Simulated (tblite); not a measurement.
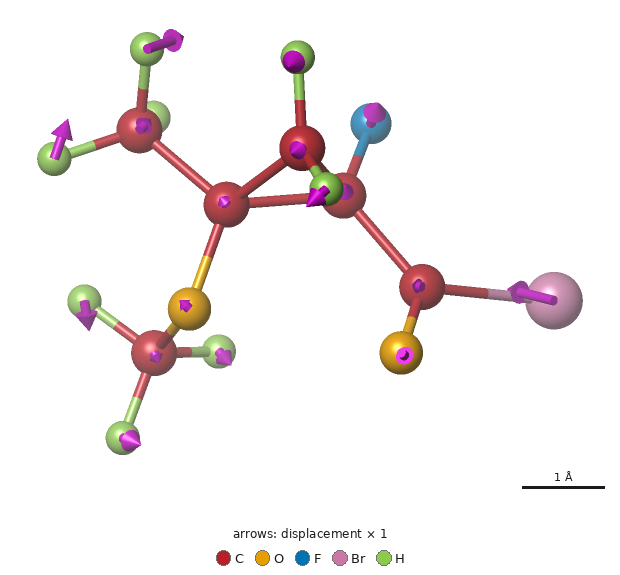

A relaxation of C6H8BrFO2. The starting structure is drawn; purple arrows show the displacements, at their true length. The two geometries are superimposed by the best rigid fit.

Style: ball-and-stick. Shown at a tilt.

Theory: GFN2-xTB geometry optimisation, gas phase (tblite 0.8.0). 

### Describe the change and its energy.

The energy falls by 17.2 kcal/mol in 95 geometry steps. The atom that moves furthest after the best rigid fit is the Br atom (0.87 Å). Largest moves by element: Br 0.87 Å, H 0.78 Å, F 0.51 Å, C 0.27 Å, O 0.27 Å. Some distances before and after: C–C 1.479 → 1.558 Å, C–C 1.503 → 1.456 Å, C–H 1.133 → 1.093 Å, Br–C 1.929 → 1.964 Å. Bond angles that change, for instance: C–C–C 109.4° → 119.7°, C–O–C 107.1° → 116.1°, C–C–O 119.5° → 127.8°. Among other motions, torsion angles change about C–C by about 30°, C–C by about 20°.
